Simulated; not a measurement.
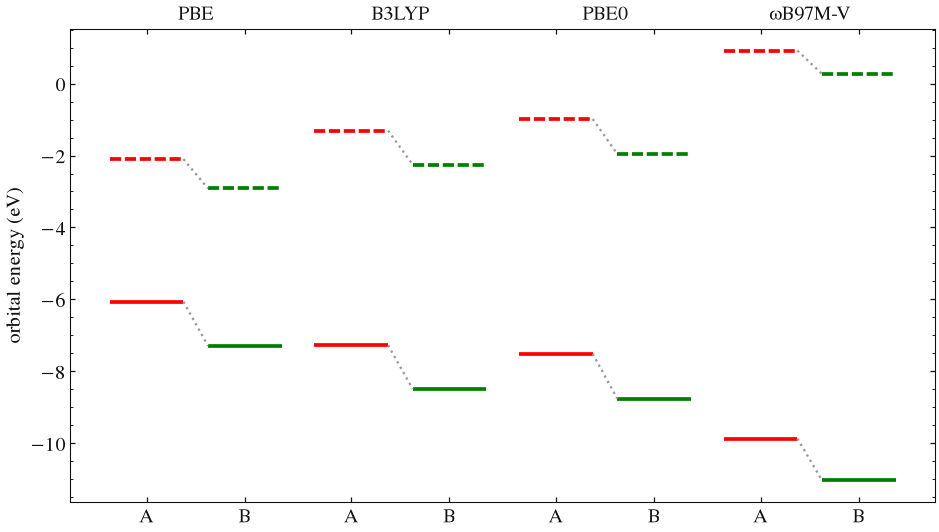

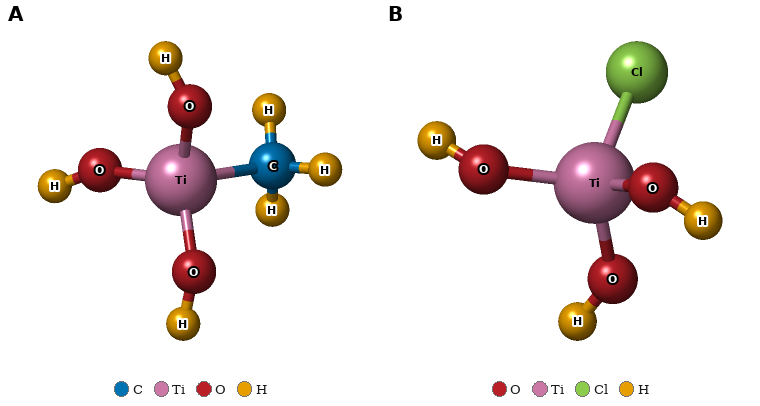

One change: A, CH₆O₃Ti (SMILES [CH3][Ti]([OH])([OH])[OH]), becomes B, TiH₃O₃Cl (SMILES [OH][Ti]([OH])([OH])[Cl]). CH₃ on Ti is replaced by Cl. HOMO (solid) and LUMO (dashed) computed in def2-TZVPP at PBE0-D4/def2-TZVP geometries, both minima by their frequencies, gas phase. Empty levels above zero depend strongly on the basis.

**What does the change do to HOMO and LUMO?**

PBE: the HOMO falls by 1.23 eV, the LUMO falls by 0.81 eV, and the separation goes from 3.96 to 4.38 eV. B3LYP: the HOMO falls by 1.21 eV, the LUMO falls by 0.94 eV, and the separation goes from 5.97 to 6.24 eV. PBE0: the HOMO falls by 1.25 eV, the LUMO falls by 0.97 eV, and the separation goes from 6.53 to 6.81 eV. ωB97M-V: the HOMO falls by 1.16 eV, the LUMO falls by 0.65 eV, and the separation goes from 10.79 to 11.30 eV.

**Do the functionals agree on the effect?**

They agree on the direction for both levels; the HOMO shift lies between −1.25 and −1.16 eV and the LUMO shift between −0.97 and −0.65 eV, while the separations themselves differ by up to 6.9 eV between functionals.
